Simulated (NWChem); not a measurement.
# Single-point calculation, with input and output: PH2O2 (charge −1)

The run: single-point calculation of PH2O2, charge −1. Method and program: CCSD(T)/def2-SVPD, RHF (NWChem 7.3.0).

The geometry comes from this level: GFN2-xTB.

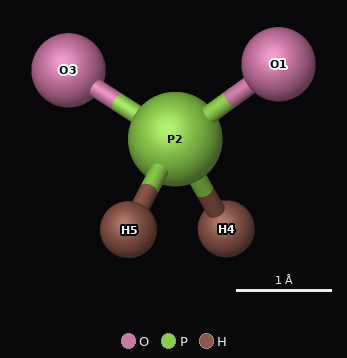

*The input geometry (ball-and-stick view, seen at a tilt; atoms are numbered from 1 in the order of the input).*

Bond lengths as drawn: H–P 1.41 Å and O–P 1.48 Å.

## Input
```
start a
title "H2O2P"
memory 2200 mb
charge -1
geometry units angstroms noautosym nocenter noautoz
   O     -0.569750     0.418060     1.344900
   P      0.023990    -0.029410     0.067110
   O      1.087130    -1.056140     0.105400
   H     -0.993470    -0.417790    -0.831230
   H      0.452100     1.085290    -0.686190
end
basis spherical bse
   * library def2-SVPD
end
scf
   nopen 0
   rhf
   thresh 1e-08
   maxiter 80
   noprint "final vectors analysis"
end
ccsd
   freeze core 7
   maxiter 60
end
task ccsd(t) energy
```

Run as:
```bash
nwchem a.nw > a.out
```

## What the program printed
```
Northwest Computational Chemistry Package (NWChem) 7.3.0
             --------------------------------------------------------

           Job information
           ---------------

    nwchem branch   = 7.3.0
    use scalapack   = T
    input           = a.nw
    prefix          = a.
    data base       = ./a.db
    status          = startup
    nproc           =        1

           Memory information
           ------------------

    heap     =     72089594 doubles =      550.0 Mbytes
    stack    =     72089599 doubles =      550.0 Mbytes
    global   =    144179200 doubles =     1100.0 Mbytes (distinct from heap & stack)
    total    =    288358393 doubles =     2200.0 Mbytes
    verify   = yes
    hardfail = no

           Directory information
           ---------------------

  0 permanent = .
  0 scratch   = .

                                NWChem Input Module
                                -------------------

                                       H2O2P
                                       -----

 Scaling coordinates for geometry "geometry" by  1.889725989
 (inverse scale =  0.529177249)

                             Geometry "geometry" -> ""
                             -------------------------

 Output coordinates in angstroms (scale by  1.889725989 to convert to a.u.)

  No.       Tag          Charge          X              Y              Z
 ---- ---------------- ---------- -------------- -------------- --------------
    1 O                    8.0000    -0.56975000     0.41806000     1.34490000
    2 P                   15.0000     0.02399000    -0.02941000     0.06711000
    3 O                    8.0000     1.08713000    -1.05614000     0.10540000
    4 H                    1.0000    -0.99347000    -0.41779000    -0.83123000
    5 H                    1.0000     0.45210000     1.08529000    -0.68619000

      Atomic Mass
      -----------

      O                 15.994910
      P                 30.973760
      H                  1.007825

 Effective nuclear repulsion energy (a.u.)     117.8792865347

            Nuclear Dipole moment (a.u.)
            ----------------------------
        X                 Y               Z
 ---------------- ---------------- ----------------
     7.4786283943    -9.2186313928    20.9601414667

            XYZ format geometry
            -------------------
     5
 geometry
 O                    -0.56975000     0.41806000     1.34490000
 P                     0.02399000    -0.02941000     0.06711000
 O                     1.08713000    -1.05614000     0.10540000
 H                    -0.99347000    -0.41779000    -0.83123000
 H                     0.45210000     1.08529000    -0.68619000

 ==============================================================================
                                internuclear distances
 ------------------------------------------------------------------------------
       center one      |      center two      | atomic units |  angstroms
 ------------------------------------------------------------------------------
    2 P                |   1 O                |     2.79367  |     1.47834
    3 O                |   2 P                |     2.79392  |     1.47848
    4 H                |   2 P                |     2.66785  |     1.41176
    5 H                |   2 P                |     2.66799  |     1.41184
 ------------------------------------------------------------------------------
                         number of included internuclear distances:          4
 ==============================================================================

 ==============================================================================
                                 internuclear angles
 ------------------------------------------------------------------------------
        center 1       |       center 2       |       center 3       |  degrees
 ------------------------------------------------------------------------------
    1 O                |   2 P                |   3 O                |   118.46
    1 O                |   2 P                |   4 H                |   110.11
    1 O                |   2 P                |   5 H                |   110.12
    3 O                |   2 P                |   4 H                |   110.10
    3 O                |   2 P                |   5 H                |   110.12
    4 H                |   2 P                |   5 H                |    95.52
 ------------------------------------------------------------------------------
                            number of included internuclear angles:          6
 ==============================================================================

 Summary of "ao basis" -> "" (spherical)
 ------------------------------------------------------------------------------
       Tag                 Description            Shells   Functions and Types
 ---------------- ------------------------------  ------  ---------------------
 *                         def2-SVPD                  on all atoms

                      Basis "ao basis" -> "ao basis" (spherical)
                      -----
  [basis functions not shown]

 Summary of "ao basis" -> "ao basis" (spherical)
 ------------------------------------------------------------------------------
       Tag                 Description            Shells   Functions and Types
 ---------------- ------------------------------  ------  ---------------------
 O                         def2-SVPD                 9       23   4s3p2d
 P                         def2-SVPD                10       24   5s3p2d
 H                         def2-SVPD                 4        8   2s2p

                                 NWChem SCF Module
                                 -----------------

                                       H2O2P

  ao basis        = "ao basis"
  functions       =    86
  atoms           =     5
  closed shells   =    17
  open shells     =     0
  charge          =  -1.00
  wavefunction    = RHF
  input vectors   = atomic
  output vectors  = ./a.movecs
  use symmetry    = F
  symmetry adapt  = F

 Summary of "ao basis" -> "ao basis" (spherical)
 ------------------------------------------------------------------------------
       Tag                 Description            Shells   Functions and Types
 ---------------- ------------------------------  ------  ---------------------
 O                         def2-SVPD                 9       23   4s3p2d
 P                         def2-SVPD                10       24   5s3p2d
 H                         def2-SVPD                 4        8   2s2p

 Forming initial guess at       0.1s

      Superposition of Atomic Density Guess
      -------------------------------------

 Sum of atomic energies:        -490.92520813

 Renormalizing density from      33.00 to     34

      Non-variational initial energy
      ------------------------------

 Total energy =    -500.951628
 1-e energy   =    -940.111901
 2-e energy   =     321.280986
 HOMO         =      -0.014172
 LUMO         =       0.271455

 Starting SCF solution at       0.3s

 ----------------------------------------------
         Quadratically convergent ROHF

 Convergence threshold     :          1.000E-08
 Maximum no. of iterations :           80
 Final Fock-matrix accuracy:          1.000E-10
 ----------------------------------------------

              iter       energy          gnorm     gmax       time
             ----- ------------------- --------- --------- --------
                 1     -491.2986905166  1.83D+00  3.91D-01      0.9
                 2     -491.4652613845  2.98D-01  5.05D-02      2.3
                 3     -491.4714296300  2.23D-02  5.53D-03      4.1
                 4     -491.4714970039  2.26D-04  5.89D-05      7.0
                 5     -491.4714970104  1.72D-08  3.29D-09     12.0
                 6     -491.4714970104  7.23D-10  1.79D-10     14.2

       Final RHF  results
       ------------------

         Total SCF energy =   -491.471497010422
      One-electron energy =   -922.122040819306
      Two-electron energy =    312.771257274232
 Nuclear repulsion energy =    117.879286534652

        Time for solution =     13.9s

             Final eigenvalues
             -----------------

              1
    1  -79.8041
    2  -20.2871
    3  -20.2871
    4   -7.3527
    5   -5.2557
    6   -5.2551
    7   -5.2547
    8   -1.1028
    9   -1.0326
   10   -0.5732
   11   -0.4073
   12   -0.3885
   13   -0.3513
   14   -0.2551
   15   -0.2488
   16   -0.2258
   17   -0.2081
   18    0.2657
   19    0.3083
   20    0.3158
   21    0.3220
   22    0.3565
   23    0.3565
   24    0.3640
   25    0.3640
   26    0.4129
   27    0.4276

 center of mass
 --------------
 x =   0.24640890 y =  -0.30373960 z =   0.69060367

 moments of inertia (a.u.)
 ------------------
         150.300548156187          71.141813848582          46.246764932322
          71.141813848582         164.091043072263         -37.738302085267
          46.246764932322         -37.738302085267         159.116936285564

  Mulliken analysis of the total density
  --------------------------------------

    Atom       Charge   Shell Charges
 -----------   ------   -------------------------------------------------------
    1 O    8     9.11   1.99  1.06  0.80  0.13  2.82  2.03  0.26  0.01  0.01
    2 P   15    13.78   2.00  1.99  1.01 -0.23  0.01  5.94  1.35  0.91  0.66  0.15
    3 O    8     9.11   1.99  1.06  0.80  0.13  2.82  2.03  0.26  0.01  0.01
    4 H    1     1.00   0.80  0.14  0.01  0.05
    5 H    1     1.00   0.80  0.14  0.01  0.05

       Multipole analysis of the density wrt the origin
       ------------------------------------------------

     L   x y z        total         open         nuclear
     -   - - -        -----         ----         -------
     0   0 0 0     -1.000000      0.000000     33.000000

     1   1 0 0     -0.572723      0.000000      7.478628
     1   0 1 0      0.706685      0.000000     -9.218631
     1   0 0 1     -1.605285      0.000000     20.960141

     2   2 0 0    -24.789562      0.000000     47.322828
     2   1 1 0      4.092590      0.000000    -36.409397
     2   1 0 1      1.994310      0.000000    -16.689944
     2   0 2 0    -24.136075      0.000000     41.735114
     2   0 1 1     -1.411912      0.000000     11.357459
     2   0 0 2    -25.576621      0.000000     56.380955

                   Four-Index Transformation
                   -------------------------
          Number of basis functions:             86
          Number of shells:                      36
          Number of occupied orbitals:           17
          Number of occ. correlated orbitals:    10
          Block length:                          16
          Superscript MO index range:      8 -   17
          Subscript MO index range:        8 -   86
          MO coefficients read from:  ./a.movecs
          Number of operator matrices in core:  110
          Half-transformed integrals produced

     Pass:    1     Index range:    8  -   17     Time:      2.40
 ------------------------------------------
 MP2 Energy (coupled cluster initial guess)
 ------------------------------------------
 Reference energy:           -491.471497010421672
 MP2 Corr. energy:             -0.534085201035573
 Total MP2 energy:           -492.005582211457238

 ****************************************************************************
              the segmented parallel ccsd program:    1 nodes
 ****************************************************************************

 level of theory    ccsd(t)
 number of core         7
 number of occupied    10
 number of virtual     69
 number of deleted      0
 total functions       86
 number of shells      36
 basis label          566

   ***** ccsd parameters *****
   iprt   =     0
   convi  =  0.100E-05
   maxit  =    60
   mxvec  =     5
 memory            144168612
  Using  1 OpenMP thread(s) in CCSD
  Failed reading restart vector from ./a.t2
  Using MP2 initial guess vector

 iter     correlation     delta       rms       T2     Non-T2      Main
             energy      energy      error      ampl     ampl      Block
                                                time     time      time
   1     -0.5259955706 -5.260D-01  7.624D-02     8.16     0.00     7.87
   2     -0.5448041421 -1.881D-02  9.346D-02     9.70     0.01     9.41
   3     -0.5436954187  1.109D-03  8.412D-03     7.80     0.01     7.51
   4     -0.5457849283 -2.090D-03  2.819D-03     7.81     0.01     7.54
   5     -0.5463082184 -5.233D-04  4.068D-03     7.57     0.01     7.29
   6     -0.5463006992  7.519D-06  4.350D-04     7.47     0.00     7.21
   7     -0.5462981239  2.575D-06  4.991D-04     7.50     0.00     7.23
   8     -0.5462989339 -8.100D-07  2.661D-04     7.72     0.00     7.44
   9     -0.5462956308  3.303D-06  4.326D-05     7.63     0.01     7.35
  10     -0.5462961375 -5.066D-07  3.071D-05     7.79     0.00     7.51
  11     -0.5462969557 -8.182D-07  1.039D-05     7.43     0.00     7.16
  12     -0.5462971003 -1.447D-07  3.279D-06    10.71     0.00    10.43
  13     -0.5462971788 -7.842D-08  1.274D-06     7.76     0.00     7.49
  14     -0.5462971972 -1.840D-08  4.655D-07     7.88     0.01     7.57
                  *************converged*************

 -----------
 CCSD Energy
 -----------
 Reference energy:            -491.471497010421672
 CCSD corr. energy:             -0.546297197164302
 Total CCSD energy:           -492.017794207585951

 --------------------------------
 Spin Component Scaled (SCS) CCSD
 --------------------------------
 Same spin contribution:                 -0.123081800783353
 Same spin scaling factor:                1.130000000000000
 Opposite spin contribution:             -0.423215396380949
 Opposite spin scaling fact.:             1.270000000000000
 SCS-CCSD correlation energy:            -0.676565988288994
 Total SCS-CCSD energy:                -492.148062998710657
 memory            144168612

*********triples calculation*********

nkpass=    1; nvpass=    1; memdrv=         251850; memtrn=         930628; memavail=      144167908
 memory available/node                      144167908
 total number of virtual orbitals        69
 number of virtuals per integral pass    69
 number of integral evaluations           1
 number of occupied per triples pass     10
 number of triples passes                 1

 commencing integral evaluation        1 at         115.51
  symmetry use  F
 commencing triples evaluation - blocking       1
 Time for integral evaluation pass     1        5.87
 Time for triples evaluation pass      1       13.79

 pseudo-e(mp4)  -0.20326029262387E-01
 pseudo-e(mp5)   0.22532446291460E-02
        e(t)    -0.18072784633241E-01

 --------------
 CCSD(T) Energy
 --------------
 Reference energy:                    -491.471497010421672

 CCSD corr. energy:                     -0.546297197164302
 T(CCSD) corr. energy:                  -0.020326029262387
 Total CCSD+T(CCSD) energy:           -492.038120236848386

 CCSD corr. energy:                     -0.546297197164302
 (T) corr. energy:                      -0.018072784633241
 Total CCSD(T) energy:                -492.035866992219212

 routine      calls  cpu(0)   cpu-min  cpu-ave  cpu-max   i/o
 aoccsd          1     0.02     0.02     0.02     0.02    0.00
 iterdrv         1     0.03     0.03     0.03     0.03    0.00
 pampt          14     0.20     0.20     0.20     0.20    0.00
 t2pm           14     0.40     0.40     0.40     0.40    0.00
 sxy            14     1.34     1.34     1.34     1.34    0.00
 ints      6198052    85.64    85.64    85.64    85.64    0.00
 t2eri        9324    17.22    17.22    17.22    17.22    0.00
 idx2         9324     3.25     3.25     3.25     3.25    0.00
 idx34          14     0.25     0.25     0.25     0.25    0.00
 ht2pm          14     0.44     0.44     0.44     0.44    0.00
 itm            14     2.89     2.89     2.89     2.89    0.00
 pdiis          14     0.07     0.07     0.07     0.07    0.00
 triples         1     0.00     0.00     0.00     0.00    0.00
 rdtrpo          1     0.02     0.02     0.02     0.02    0.00
 trpmos          1     5.87     5.87     5.87     5.87    0.00
 trpdrv          1     0.96     0.96     0.96     0.96    0.00
 dovvv       75900     8.01     8.01     8.01     8.01    0.00
 doooo       75900     1.62     1.62     1.62     1.62    0.00
 tengy       69000     3.13     3.13     3.13     3.13    0.00
 Total               131.36   131.36   131.36   131.36    0.00

 Task  times  cpu:      149.3s     wall:      149.3s
 Total times  cpu:      149.4s     wall:      149.4s
```

## Summary

- outcome: converged
- total energy: −492.035867 hartree
- SCF energy: −491.471497 hartree
- MP2 energy: −492.005582 hartree
- CCSD energy: −492.017794 hartree
- correlation energy: −0.564370 hartree
- (T) correction: −0.018073 hartree
- basis functions: 86
- hardware: 1 thread of Intel Xeon @ 2.50GHz (Skylake/Cascade Lake), 16 GiB of memory available, shared host
- wall time: 2.5 min
- peak memory: 0.22 GiB
